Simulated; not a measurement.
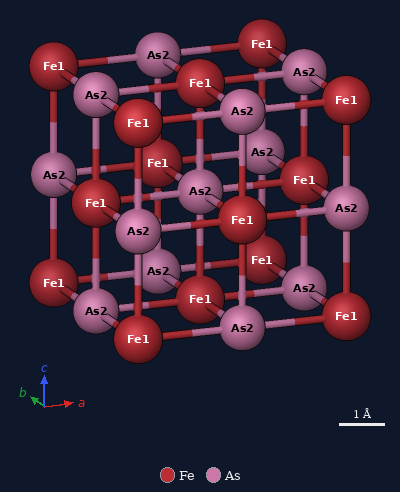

**Figure 1.** The input geometry (ball-and-stick view of the cell 4 times as large as that of the calculation, set on its symmetry axes, seen slightly off an axis; atoms are numbered from 1 in the order of the input).

**FeAs: single-point calculation**

The run: single-point calculation of FeAs (2 atoms in the cell). Method and program: DFT, r2SCAN, all-electron PAW with datasets made for the crystal, scalar-relativistic.

The run did not end well. It belongs to a series of runs on one base structure; here: volume scaled by 1, crystal datasets. Figures and captions count atoms from 1; the log counts them from 0 in places.

**Input**
```yaml
crystal:
  lattice:
    - [0.0, 2.52681698, 2.52681698]
    - [2.52681698, 0.0, 2.52681698]
    - [2.52681698, 2.52681698, 0.0]
  atoms:
    - { symbol: Fe, position: [0.0, 0.0, 0.0], spin: 2.5 }
    - { symbol: As, position: [0.5, 0.5, 0.5] }
magnetization:
  spin_polarized: true
kpoints:
  mp_grid: { grid: [15, 15, 15] }
scf:
  occupations: { method: fermi_dirac, width: 0.05 }
hamiltonian:
  xc: r2scan
  pseudopotentials: { kind: all_electron, datasets: crystal }
output:
  forces: true
  stress: true
  eigenvalues: true
```

Run on 1 thread of Arm Neoverse V1, 24 GiB of memory available, shared host.

Launch command:
```bash
dft run input.yaml --threads 1 --pin off --max-ram 3072MiB --backend cpu --events-out ev --progress --plain --runs-dir out
```

**Log**
```
hamiltonian.pseudopotentials.datasets: crystal makes datasets for this crystal and solves the spheres of its atoms anew in each pass: cutoff 320.0 eV, the density's 2240.0 eV; recipe 8f6d515a96a9.33.16, for an error of 0.50 meV an atom under PBE, 1.0 meV for the cell; an energy difference from a run of another recipe may be off by several times the error for the cell, under r2SCAN by more, where some 0.1 meV an atom stays at smaller errors; Fe in spheres of 1.201 Å, 16 of its electrons in bands; As in spheres of 1.318 Å, 15 of its electrons in bands
Engine: dft, aarch64-unknown-linux-gnu
Pseudopotentials: kind: all_electron
Pseudopotential: Fe, paw, valence charge 16, recommended cutoff 320 eV (normal), crystal/all_electron/r2scan/scalar/gaussian/Fe, Koelling and Harmon's equation, gaussian nucleus
Pseudopotential: As, paw, valence charge 15, recommended cutoff 320 eV (normal), crystal/all_electron/r2scan/scalar/gaussian/As, Koelling and Harmon's equation, gaussian nucleus
Functional definition: r2SCAN
  parameter k0 = 0.174
  parameter k1 = 0.065
  parameter a1 = 4.9479
  exchange = r2scan_x(k0 = k0, k1 = k1, a1 = a1)
  correlation = r2scan_c
a search for the magnetic state begins, with frozen cores and fixed partial waves. It gives no result and prints no iterations
WARN: the search for the magnetic state of this step took 37 SCF iterations with frozen cores. Its end is the start on the spheres. A lower state may remain. Its SCFs, which print nothing, raised: look_outside_group
Crystal: 2 atoms, lattice volume = 32.266 Å³
Basis set: ecut = 320 eV, 411 PW (Γ), exchange–correlation on 90×90×90 points (27 copies of the dense FFT grid, shifted against one another)
Bands: 21, of which v1, the nominal top of the filled ones, is band 16 counted from 1 (15 counted from 0)
Symmetry: 12 space group operations
k-points: 344 of 3375
Non-local potential: Fe, projectors of the file, l = 0: 2, l = 1: 2, l = 2: 2
Non-local potential: As, projectors of the file, l = 0: 1, l = 1: 1, l = 2: 2
PAW form: soft (Blöchl's): semilocal exchange-correlation on the pseudo side does not see the compensation charge
PAW one-centre angular grid: Fe, 590 points (default); XC on its mesh's 1891 points in the sphere
PAW one-centre angular grid: As, 590 points (default); XC on its mesh's 1895 points in the sphere
Initial density: read from a saved state, or passed on in memory by an earlier SCF of this step, an earlier step, the calling program or the single point that the run made first
Starting moments: Σ|m| = 2.5 μB on 1 of 2 sites; this step starts from the density that it was given
Initial wavefunctions: pseudopotential atomic-orbital guess
Functional: x = r2scan, c = r2scan; τ floored in thin density (d = 2e-4 eV/Å³)
iter 1 solved again at ethr=2.62e-5 eV; its pass at ethr=1.00e-1 eV (dr2=8.12e-3 eV) is discarded
SCF iter   1: F=—  HF=-96174.599403 eV  |F-HF|=—  |Δ(HF+E_count)|=         —  Δρ=9.05e-3 (↑9.05e-3 ↓3.53e-3)  dr2=1.02e-2  dr2_τ=6.50e-4  dr2_m=6.69e-3  M=2.993 μB ∫|m|=3.193 μB  β_m=1.20  ethr=2.62e-5  ⟨swp⟩=5.0  Hψ=89943  notcnv=0
preconditioner: auto → Kerker (q_TF=auto, 2.710 Å⁻¹)  [metal: Δε(μ)=0.001 eV  Ē_g=9.599 eV  σ=0.050 eV  W_gap=0.00  n_scr=14 (ndim 8)  ℏωp=23.6 eV  f_vac=0.000  D(μ)=2.12/eV (n_scr^D=14)]
spin=Collinear: Kerker preconditioning applied to the charge; magnetization (m = ρ↑ − ρ↓) channel mixes plain (no charge-response kernel on spin).
SCF iter   2: F=—  HF=-96174.598691 eV  |F-HF|=—  |Δ(HF+E_count)|=   7.12e-4  Δρ=8.25e-3 (↑3.74e-3 ↓8.25e-3)  dr2=2.33e-2  dr2_τ=3.82e-5  dr2_m=2.26e-3  M=3.039 μB ∫|m|=3.230 μB  β_m=1.20  ethr=2.62e-5  ⟨swp⟩=3.1  Hψ=35156  notcnv=0  defer=11  κ⁻¹=1.0e0(r=1)
SCF iter   3: F=—  HF=-96174.590174 eV  |F-HF|=—  |Δ(HF+E_count)|=   8.52e-3  Δρ=6.38e-3 (↑5.60e-3 ↓6.38e-3)  dr2=1.89e-3  dr2_τ=1.26e-4  dr2_m=1.00e-2  M=3.014 μB ∫|m|=3.212 μB  β_m=1.20  ethr=2.62e-5  ⟨swp⟩=3.1  Hψ=33952  notcnv=0  defer=4  κ⁻¹=4.1e-1(r=2)
SCF iter   4: F=—  HF=-96174.602693 eV  |F-HF|=—  |Δ(HF+E_count)|=   1.25e-2  Δρ=1.54e-3 (↑8.36e-4 ↓1.54e-3)  dr2=1.25e-3  dr2_τ=1.08e-5  dr2_m=9.64e-5  M=3.007 μB ∫|m|=3.210 μB  β_m=1.20  ethr=6.09e-6  ⟨swp⟩=3.1  Hψ=32221  notcnv=0  defer=10  κ⁻¹=2.6e-2(r=3)
SCF iter   5: F=—  HF=-96174.608993 eV  |F-HF|=—  |Δ(HF+E_count)|=   6.30e-3  Δρ=1.39e-3 (↑5.98e-4 ↓1.39e-3)  dr2=8.06e-4  dr2_τ=3.94e-6  dr2_m=1.08e-4  M=3.001 μB ∫|m|=3.205 μB  β_m=1.20  ethr=4.03e-6  ⟨swp⟩=2.9  Hψ=31960  notcnv=0  defer=8  κ⁻¹=2.6e-2(r=3)
SCF iter   6: F=—  HF=-96174.609454 eV  |F-HF|=—  |Δ(HF+E_count)|=   4.61e-4  Δρ=1.21e-3 (↑5.66e-4 ↓1.21e-3)  dr2=8.25e-4  dr2_τ=3.20e-7  dr2_m=4.71e-5  M=2.997 μB ∫|m|=3.202 μB  β_m=1.20  ethr=2.60e-6  ⟨swp⟩=2.3  Hψ=25693  notcnv=0  defer=15  κ⁻¹=8.5e-4(r=4)
SCF iter   7: F=—  HF=-96174.610149 eV  |F-HF|=—  |Δ(HF+E_count)|=   6.95e-4  Δρ=8.54e-4 (↑4.29e-4 ↓8.54e-4)  dr2=5.28e-4  dr2_τ=1.09e-6  dr2_m=2.55e-5  M=2.987 μB ∫|m|=3.194 μB  β_m=1.20  ethr=2.60e-6  ⟨swp⟩=3.0  Hψ=27372  notcnv=0  defer=10  κ⁻¹=1.5e-4(r=5)
iter 8 solved again at ethr=1.48e-7 eV; its pass at ethr=1.70e-6 eV (dr2=4.60e-5 eV) is discarded
SCF iter   8: F=—  HF=-96174.610217 eV  |F-HF|=—  |Δ(HF+E_count)|=   6.83e-5  Δρ=2.79e-4 (↑2.27e-4 ↓2.79e-4)  dr2=4.58e-5  dr2_τ=5.79e-8  dr2_m=2.35e-6  M=2.986 μB ∫|m|=3.194 μB  β_m=1.20  ethr=1.48e-7  ⟨swp⟩=2.0  Hψ=56911  notcnv=0  defer=13  κ⁻¹=1.5e-4(r=5)
SCF iter   9: F=—  HF=-96174.610298 eV  |F-HF|=—  |Δ(HF+E_count)|=   8.11e-5  Δρ=2.52e-4 (↑2.03e-4 ↓2.52e-4)  dr2=2.65e-5  dr2_τ=1.59e-8  dr2_m=5.16e-7  M=2.987 μB ∫|m|=3.195 μB  β_m=1.20  ethr=1.48e-7  ⟨swp⟩=2.3  Hψ=25634  notcnv=0  defer=12  κ⁻¹=3.9e-5(r=6)
SCF iter  10: F=—  HF=-96174.610395 eV  |F-HF|=—  |Δ(HF+E_count)|=   9.70e-5  Δρ=2.07e-4 (↑1.77e-4 ↓2.07e-4)  dr2=1.97e-5  dr2_τ=5.08e-9  dr2_m=2.97e-7  M=2.987 μB ∫|m|=3.196 μB  β_m=1.20  ethr=8.54e-8  ⟨swp⟩=3.0  Hψ=27838  notcnv=0  defer=7  κ⁻¹=4.9e-6(r=7)
SCF iter  11: F=—  HF=-96174.610461 eV  |F-HF|=—  |Δ(HF+E_count)|=   6.59e-5  Δρ=1.12e-4 (↑1.10e-4 ↓1.12e-4)  dr2=3.99e-6  dr2_τ=1.42e-8  dr2_m=1.80e-6  M=2.985 μB ∫|m|=3.196 μB  β_m=1.20  ethr=6.35e-8  ⟨swp⟩=3.0  Hψ=35580  notcnv=0  defer=2  κ⁻¹=4.9e-6(r=7)
SCF iter  12: F=—  HF=-96174.610474 eV  |F-HF|=—  |Δ(HF+E_count)|=   1.29e-5  Δρ=6.08e-5 (↑4.15e-5 ↓6.08e-5)  dr2=1.45e-6  dr2_τ=2.29e-9  dr2_m=2.21e-7  M=2.984 μB ∫|m|=3.195 μB  β_m=1.20  ethr=1.29e-8  ⟨swp⟩=3.0  Hψ=30821  notcnv=0  defer=1  κ⁻¹=1.3e-6(r=8)
SCF iter  13: F=—  HF=-96174.610480 eV  |F-HF|=—  |Δ(HF+E_count)|=   6.11e-6  Δρ=3.02e-5 (↑2.55e-5 ↓3.02e-5)  dr2=6.05e-7  dr2_τ=5.66e-10  dr2_m=1.23e-8  M=2.983 μB ∫|m|=3.195 μB  β_m=1.20  ethr=4.66e-9  ⟨swp⟩=3.1  Hψ=32334  notcnv=0  defer=1  κ⁻¹=9.0e-7(r=8)
SCF iter  14: F=—  HF=-96174.610483 eV  |F-HF|=—  |Δ(HF+E_count)|=   3.16e-6  Δρ=1.65e-5 (↑1.65e-5 ↓1.36e-5)  dr2=2.06e-7  dr2_τ=1.35e-10  dr2_m=1.08e-8  M=2.982 μB ∫|m|=3.195 μB  β_m=1.20  ethr=1.95e-9  ⟨swp⟩=3.2  Hψ=32435  notcnv=0  defer=1  κ⁻¹=5.5e-7(r=8)
SCF iter  15: F=—  HF=-96174.610483 eV  |F-HF|=—  |Δ(HF+E_count)|=   2.22e-7  Δρ=1.05e-5 (↑8.25e-6 ↓1.05e-5)  dr2=8.73e-8  dr2_τ=1.48e-10  dr2_m=9.29e-9  M=2.982 μB ∫|m|=3.195 μB  β_m=1.20  ethr=6.64e-10  ⟨swp⟩=3.0  Hψ=29301  notcnv=0  defer=1  κ⁻¹=1.9e-5(r=8)
```

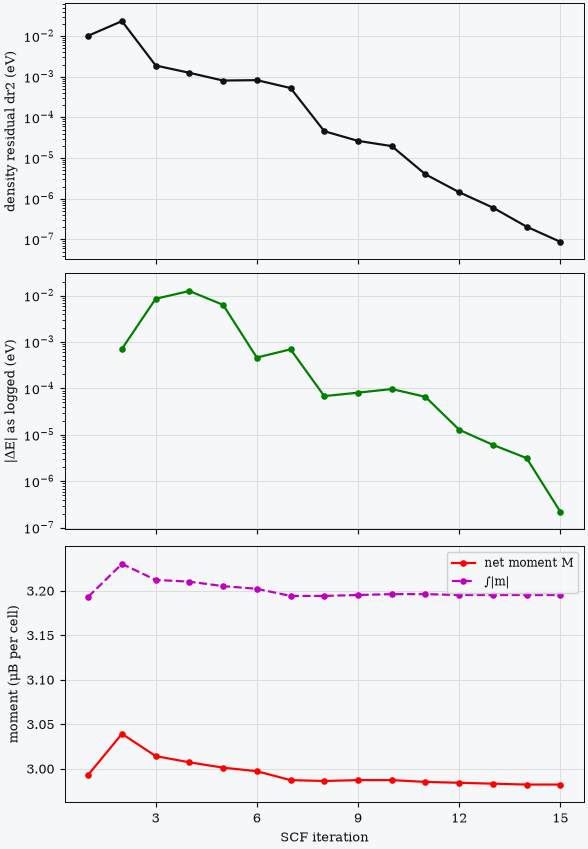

**Figure 2.** Convergence of the self-consistent field: density residual dr2, size of the energy change and magnetic moment against the SCF iteration. The run ended after 15 iterations. The net moment stays at 3.0 μB per cell.

**What the run reported**

```csv
quantity,value
outcome,stopped at the time limit
space group (tolerance 0.01 Å),Fm-3m (225)
wall time,12 min
peak memory,1.4 GiB
```

**Diagnosis**

The run was cut off by its time limit, so the output is incomplete.
